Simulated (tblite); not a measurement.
## CH₅ClNOSi: geometry relaxation (part 2 of 2)

Continued. System: CH₅ClNOSi, multiplicity 2, SMILES CO[Si](N)Cl. Method: GFN2-xTB geometry optimisation, gas phase (tblite 0.8.0). 

Geometry of the input (Å):
```
Si 0.7736  0.3454  0.6885
Cl 0.6588  2.2966  0.1213
N  2.2585  -0.2501  0.0930
O  -0.3127  -0.4469  -0.2642
C  -1.7125  -0.3345  0.0557
H  2.6028  0.4299  -0.5554
H  2.0128  -1.0717  -0.4907
H  -2.0616  0.6832  -0.0775
H  -2.2722  -0.9557  -0.6673
H  -1.9247  -0.7054  1.0457
```

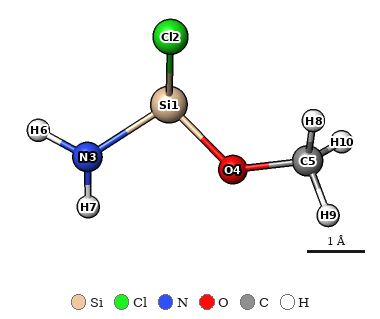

*The geometry at step 52 of the log (ball-and-stick view, seen at a tilt; atoms are numbered from 1 in the order of the input).*

Trajectory as extended XYZ, continued:
```
10
Properties=species:S:1:pos:R:3:forces:R:3 step=34 energy=-489.59029
Si    0.8012    0.3897    0.5710    0.0020   0.0520  -0.0330
Cl    0.5609    2.3804    0.1541   -0.0490  -0.0320   0.0090
N     2.1285   -0.1534   -0.3885   -0.0580  -0.0320   0.0320
O    -0.4232   -0.5022   -0.0283    0.0050   0.0190   0.0010
C    -1.8032   -0.3483    0.0876    0.0190  -0.0140  -0.0130
H     3.0066    0.3287   -0.3026    0.0540   0.0120   0.0180
H     2.2717   -1.1457   -0.4767    0.0000  -0.0230  -0.0340
H    -2.1039    0.6934   -0.0461    0.0240   0.0130   0.0000
H    -2.2687   -0.9591   -0.6872   -0.0020   0.0040  -0.0080
H    -2.1471   -0.6927    1.0658    0.0050   0.0010   0.0290
10
Properties=species:S:1:pos:R:3:forces:R:3 step=36 energy=-489.59089
Si    0.7988    0.3934    0.5694   -0.0010   0.0080  -0.0140
Cl    0.5564    2.3828    0.1558   -0.0510  -0.0180  -0.0030
N     2.1275   -0.1545   -0.3833    0.0160   0.0030   0.0090
O    -0.4214   -0.5047   -0.0320    0.0020   0.0280   0.0160
C    -1.8011   -0.3504    0.0874    0.0050   0.0200   0.0000
H     3.0080    0.3273   -0.3039   -0.0100  -0.0250   0.0210
H     2.2671   -1.1468   -0.4778   -0.0010  -0.0130  -0.0260
H    -2.0983    0.6930   -0.0465    0.0130   0.0000   0.0070
H    -2.2698   -0.9575   -0.6888    0.0050  -0.0040   0.0190
H    -2.1445   -0.6916    1.0688    0.0220   0.0020  -0.0300
10
Properties=species:S:1:pos:R:3:forces:R:3 step=38 energy=-489.59153
Si    0.7972    0.3967    0.5669    0.0170  -0.0360   0.0280
Cl    0.5472    2.3809    0.1548   -0.0520   0.0330  -0.0200
N     2.1268   -0.1554   -0.3806    0.0740   0.0250  -0.0080
O    -0.4198   -0.5048   -0.0336    0.0090  -0.0090  -0.0050
C    -1.7985   -0.3506    0.0869   -0.0060   0.0300   0.0140
H     3.0091    0.3251   -0.2990   -0.0490  -0.0570   0.0150
H     2.2626   -1.1478   -0.4818   -0.0020   0.0070  -0.0180
H    -2.0912    0.6937   -0.0459   -0.0160   0.0110   0.0040
H    -2.2709   -0.9564   -0.6883    0.0140  -0.0030   0.0230
H    -2.1396   -0.6905    1.0696    0.0120  -0.0010  -0.0340
10
Properties=species:S:1:pos:R:3:forces:R:3 step=40 energy=-489.59309
Si    0.7960    0.3988    0.5647    0.0410  -0.0630   0.0480
Cl    0.5167    2.3727    0.1461   -0.0440   0.0990  -0.0270
N     2.1276   -0.1530   -0.3793    0.0970   0.0080  -0.0100
O    -0.4148   -0.5071   -0.0384    0.0120  -0.0660  -0.0250
C    -1.7914   -0.3478    0.0869   -0.0120   0.0130   0.0080
H     3.0150    0.3148   -0.2785   -0.0540  -0.0710   0.0060
H     2.2501   -1.1464   -0.4950    0.0030   0.0430  -0.0130
H    -2.0759    0.6976   -0.0436   -0.0530   0.0440   0.0010
H    -2.2733   -0.9513   -0.6837    0.0260  -0.0030  -0.0010
H    -2.1273   -0.6874    1.0698   -0.0160  -0.0020   0.0140
10
Properties=species:S:1:pos:R:3:forces:R:3 step=42 energy=-489.59553
Si    0.7975    0.3997    0.5628    0.0220  -0.0270  -0.0140
Cl    0.4595    2.3659    0.1313   -0.0050   0.0620  -0.0070
N     2.1333   -0.1481   -0.3792    0.0580  -0.0190   0.0080
O    -0.4057   -0.5150   -0.0460   -0.0070  -0.0530   0.0090
C    -1.7806   -0.3415    0.0882   -0.0090  -0.0220  -0.0080
H     3.0301    0.2901   -0.2448   -0.0200  -0.0370   0.0040
H     2.2332   -1.1416   -0.5188   -0.0030   0.0550  -0.0160
H    -2.0579    0.7065   -0.0397   -0.0400   0.0250   0.0050
H    -2.2746   -0.9426   -0.6756    0.0280   0.0000  -0.0420
H    -2.1122   -0.6824    1.0709   -0.0250   0.0140   0.0590
10
Properties=species:S:1:pos:R:3:forces:R:3 step=44 energy=-489.59644
Si    0.7997    0.4006    0.5596   -0.0070   0.0080  -0.0410
Cl    0.4422    2.3702    0.1296    0.0180  -0.0150   0.0010
N     2.1375   -0.1477   -0.3807    0.0200   0.0040   0.0160
O    -0.4041   -0.5191   -0.0446   -0.0110   0.0000   0.0350
C    -1.7795   -0.3402    0.0893   -0.0090  -0.0140   0.0080
H     3.0374    0.2792   -0.2371    0.0040   0.0040   0.0130
H     2.2330   -1.1400   -0.5262   -0.0220   0.0100  -0.0230
H    -2.0578    0.7094   -0.0384   -0.0020  -0.0260   0.0060
H    -2.2722   -0.9409   -0.6757    0.0160   0.0060  -0.0320
H    -2.1133   -0.6805    1.0731   -0.0080   0.0240   0.0180
10
Properties=species:S:1:pos:R:3:forces:R:3 step=46 energy=-489.59692
Si    0.8008    0.4015    0.5553   -0.0060   0.0210  -0.0120
Cl    0.4366    2.3719    0.1291    0.0220  -0.0310  -0.0060
N     2.1407   -0.1474   -0.3820    0.0130   0.0210   0.0120
O    -0.4051   -0.5209   -0.0400    0.0010   0.0040   0.0230
C    -1.7808   -0.3410    0.0906   -0.0040   0.0030   0.0140
H     3.0420    0.2750   -0.2324   -0.0080   0.0040   0.0120
H     2.2330   -1.1391   -0.5312   -0.0230  -0.0050  -0.0260
H    -2.0591    0.7088   -0.0374    0.0080  -0.0270   0.0000
H    -2.2694   -0.9401   -0.6789    0.0050   0.0030   0.0050
H    -2.1159   -0.6778    1.0760   -0.0090   0.0070  -0.0240
10
Properties=species:S:1:pos:R:3:forces:R:3 step=48 energy=-489.59730
Si    0.8013    0.4021    0.5514    0.0050   0.0110   0.0270
Cl    0.4277    2.3672    0.1238    0.0180   0.0070  -0.0150
N     2.1439   -0.1446   -0.3832   -0.0120   0.0130   0.0080
O    -0.4046   -0.5239   -0.0362    0.0090  -0.0100   0.0050
C    -1.7799   -0.3410    0.0921    0.0040   0.0030   0.0040
H     3.0460    0.2702   -0.2202    0.0040  -0.0040   0.0060
H     2.2278   -1.1358   -0.5408   -0.0070   0.0010  -0.0280
H    -2.0567    0.7084   -0.0356    0.0100   0.0080  -0.0090
H    -2.2673   -0.9375   -0.6800   -0.0060  -0.0110   0.0210
H    -2.1154   -0.6743    1.0778   -0.0250  -0.0190  -0.0190
10
Properties=species:S:1:pos:R:3:forces:R:3 step=50 energy=-489.59762
Si    0.8016    0.4023    0.5507    0.0050  -0.0070   0.0320
Cl    0.4209    2.3617    0.1162    0.0110   0.0430  -0.0170
N     2.1452   -0.1404   -0.3846   -0.0300  -0.0110   0.0120
O    -0.4028   -0.5281   -0.0338    0.0020  -0.0030   0.0080
C    -1.7776   -0.3402    0.0933    0.0030  -0.0080  -0.0070
H     3.0481    0.2655   -0.2065    0.0240  -0.0050   0.0000
H     2.2219   -1.1311   -0.5513    0.0030   0.0150  -0.0290
H    -2.0528    0.7091   -0.0346    0.0180   0.0220  -0.0120
H    -2.2667   -0.9353   -0.6781   -0.0090  -0.0200   0.0050
H    -2.1152   -0.6726    1.0777   -0.0270  -0.0250   0.0080
10
Properties=species:S:1:pos:R:3:forces:R:3 step=52 energy=-489.59859
Si    0.8022    0.4038    0.5533   -0.0060  -0.0190   0.0070
Cl    0.4131    2.3568    0.0984    0.0030   0.0490  -0.0070
N     2.1478   -0.1318   -0.3831   -0.0630  -0.0690   0.0050
O    -0.3994   -0.5376   -0.0230   -0.0140   0.0350   0.0300
C    -1.7742   -0.3398    0.0964   -0.0120  -0.0210  -0.0110
H     3.0535    0.2533   -0.1803    0.0640   0.0080  -0.0010
H     2.2109   -1.1187   -0.5810    0.0010   0.0480  -0.0150
H    -2.0451    0.7109   -0.0340    0.0380   0.0000  -0.0100
H    -2.2637   -0.9343   -0.6747   -0.0070  -0.0190  -0.0280
H    -2.1224   -0.6719    1.0771   -0.0060  -0.0120   0.0290
10
Properties=species:S:1:pos:R:3:forces:R:3 step=54 energy=-489.59988
Si    0.8030    0.4080    0.5577    0.0000  -0.0020  -0.0060
Cl    0.4135    2.3590    0.0787   -0.0060   0.0080   0.0060
N     2.1508   -0.1255   -0.3754   -0.0510  -0.0530  -0.0110
O    -0.3986   -0.5454   -0.0004   -0.0090   0.0450   0.0270
C    -1.7746   -0.3422    0.1004   -0.0120  -0.0150  -0.0020
H     3.0617    0.2386   -0.1565    0.0420   0.0030   0.0010
H     2.2005   -1.1019   -0.6221   -0.0140   0.0360   0.0070
H    -2.0376    0.7104   -0.0352    0.0280  -0.0270  -0.0090
H    -2.2570   -0.9376   -0.6752    0.0050   0.0000  -0.0260
H    -2.1387   -0.6725    1.0769    0.0180   0.0050   0.0120
10
Properties=species:S:1:pos:R:3:forces:R:3 step=56 energy=-489.60020
Si    0.8030    0.4106    0.5587    0.0110   0.0150   0.0130
Cl    0.4121    2.3623    0.0774   -0.0020  -0.0070   0.0050
N     2.1510   -0.1280   -0.3698   -0.0120   0.0390  -0.0090
O    -0.3992   -0.5431    0.0055    0.0100   0.0020   0.0050
C    -1.7758   -0.3439    0.1009    0.0060   0.0000   0.0010
H     3.0648    0.2350   -0.1572   -0.0040  -0.0080   0.0020
H     2.1977   -1.0991   -0.6299   -0.0200  -0.0370  -0.0020
H    -2.0350    0.7087   -0.0365   -0.0070  -0.0070  -0.0100
H    -2.2548   -0.9391   -0.6778    0.0120   0.0040  -0.0010
H    -2.1409   -0.6725    1.0777    0.0060  -0.0010  -0.0030
10
Properties=species:S:1:pos:R:3:forces:R:3 step=58 energy=-489.60032
Si    0.8035    0.4118    0.5584    0.0040   0.0060   0.0110
Cl    0.4038    2.3604    0.0738    0.0000   0.0030   0.0040
N     2.1518   -0.1261   -0.3698    0.0120   0.0050  -0.0130
O    -0.3974   -0.5449    0.0064    0.0070   0.0060   0.0090
C    -1.7738   -0.3435    0.1014    0.0080  -0.0020   0.0000
H     3.0672    0.2300   -0.1499   -0.0270  -0.0230  -0.0080
H     2.1928   -1.0970   -0.6363   -0.0140   0.0110   0.0100
H    -2.0316    0.7093   -0.0363   -0.0060  -0.0030  -0.0090
H    -2.2541   -0.9376   -0.6771    0.0130  -0.0020  -0.0040
H    -2.1394   -0.6714    1.0782    0.0040  -0.0020  -0.0010
10
Properties=species:S:1:pos:R:3:forces:R:3 step=60 energy=-489.60063
Si    0.8058    0.4172    0.5602   -0.0130  -0.0150   0.0040
Cl    0.3896    2.3589    0.0678    0.0020   0.0230   0.0030
N     2.1519   -0.1220   -0.3703    0.0250  -0.0130  -0.0110
O    -0.3926   -0.5466    0.0137   -0.0010   0.0080   0.0090
C    -1.7694   -0.3437    0.1026    0.0090  -0.0010  -0.0040
H     3.0713    0.2155   -0.1378   -0.0280  -0.0210  -0.0120
H     2.1797   -1.0902   -0.6500   -0.0130   0.0260   0.0130
H    -2.0259    0.7087   -0.0385   -0.0030   0.0080   0.0020
H    -2.2493   -0.9363   -0.6771    0.0240  -0.0170  -0.0060
H    -2.1383   -0.6705    1.0783   -0.0010   0.0010   0.0020
10
Properties=species:S:1:pos:R:3:forces:R:3 step=62 energy=-489.60110
Si    0.8099    0.4264    0.5647   -0.0150  -0.0170  -0.0070
Cl    0.3814    2.3638    0.0640    0.0040   0.0160   0.0040
N     2.1503   -0.1170   -0.3726   -0.0070  -0.0010   0.0010
O    -0.3873   -0.5459    0.0309   -0.0060   0.0000  -0.0070
C    -1.7653   -0.3457    0.1041    0.0060   0.0080  -0.0040
H     3.0748    0.1951   -0.1298    0.0140   0.0130   0.0010
H     2.1617   -1.0809   -0.6656   -0.0240  -0.0140  -0.0030
H    -2.0223    0.7056   -0.0441   -0.0020   0.0140   0.0170
H    -2.2380   -0.9394   -0.6798    0.0390  -0.0270   0.0050
H    -2.1423   -0.6712    1.0772   -0.0080   0.0080  -0.0060
10
Properties=species:S:1:pos:R:3:forces:R:3 step=64 energy=-489.60143
Si    0.8124    0.4332    0.5685    0.0040   0.0080  -0.0070
Cl    0.3818    2.3710    0.0630    0.0030  -0.0110   0.0070
N     2.1484   -0.1139   -0.3739   -0.0390   0.0030   0.0060
O    -0.3846   -0.5444    0.0465    0.0010  -0.0070  -0.0210
C    -1.7632   -0.3476    0.1049    0.0000   0.0100   0.0000
H     3.0767    0.1815   -0.1275    0.0360   0.0290   0.0100
H     2.1465   -1.0745   -0.6768   -0.0240  -0.0310  -0.0100
H    -2.0213    0.7029   -0.0483   -0.0050   0.0090   0.0150
H    -2.2251   -0.9454   -0.6826    0.0330  -0.0180   0.0120
H    -2.1488   -0.6719    1.0752   -0.0100   0.0090  -0.0110
10
Properties=species:S:1:pos:R:3:forces:R:3 step=66 energy=-489.60179
Si    0.8139    0.4390    0.5721    0.0160   0.0180   0.0040
Cl    0.3839    2.3769    0.0666    0.0010  -0.0120   0.0050
N     2.1446   -0.1137   -0.3739   -0.0330   0.0050   0.0040
O    -0.3817   -0.5408    0.0535    0.0100  -0.0080  -0.0120
C    -1.7605   -0.3482    0.1045   -0.0020   0.0010  -0.0010
H     3.0764    0.1747   -0.1317    0.0270   0.0180   0.0080
H     2.1311   -1.0734   -0.6794   -0.0070  -0.0250  -0.0100
H    -2.0219    0.7012   -0.0510   -0.0060  -0.0020   0.0000
H    -2.2111   -0.9526   -0.6842    0.0000  -0.0010   0.0040
H    -2.1518   -0.6722    1.0725   -0.0050   0.0050  -0.0020
10
Properties=species:S:1:pos:R:3:forces:R:3 step=68 energy=-489.60188
Si    0.8136    0.4383    0.5726    0.0030   0.0010   0.0040
Cl    0.3859    2.3761    0.0704    0.0000   0.0050   0.0020
N     2.1433   -0.1158   -0.3730   -0.0050   0.0030  -0.0010
O    -0.3816   -0.5390    0.0471    0.0040  -0.0030   0.0050
C    -1.7606   -0.3476    0.1036    0.0030  -0.0020  -0.0030
H     3.0750    0.1802   -0.1376    0.0080   0.0050   0.0030
H     2.1325   -1.0779   -0.6722   -0.0010  -0.0100  -0.0050
H    -2.0237    0.7016   -0.0506   -0.0050  -0.0030  -0.0040
H    -2.2120   -0.9529   -0.6837   -0.0090   0.0010  -0.0010
H    -2.1496   -0.6721    1.0724    0.0030   0.0030   0.0000
10
Properties=species:S:1:pos:R:3:forces:R:3 step=69 energy=-489.60189
Si    0.8136    0.4381    0.5727   -0.0010  -0.0030   0.0010
Cl    0.3862    2.3760    0.0707    0.0010   0.0060   0.0020
N     2.1433   -0.1160   -0.3730    0.0040  -0.0010  -0.0010
O    -0.3817   -0.5389    0.0465    0.0010  -0.0010   0.0060
C    -1.7607   -0.3477    0.1035    0.0030  -0.0010  -0.0030
H     3.0750    0.1810   -0.1382   -0.0010   0.0020   0.0010
H     2.1331   -1.0785   -0.6714   -0.0010  -0.0020  -0.0020
H    -2.0240    0.7015   -0.0506   -0.0040  -0.0030  -0.0030
H    -2.2127   -0.9527   -0.6837   -0.0060   0.0000   0.0010
H    -2.1494   -0.6721    1.0726    0.0040   0.0030  -0.0020
```

Results in brief:

- outcome: converged
- total energy: −489.6019 eV
- wall time: 2 s
- peak memory: 0.18 GiB

Hardware: one thread of Arm Neoverse V1. The host was shared with other jobs.
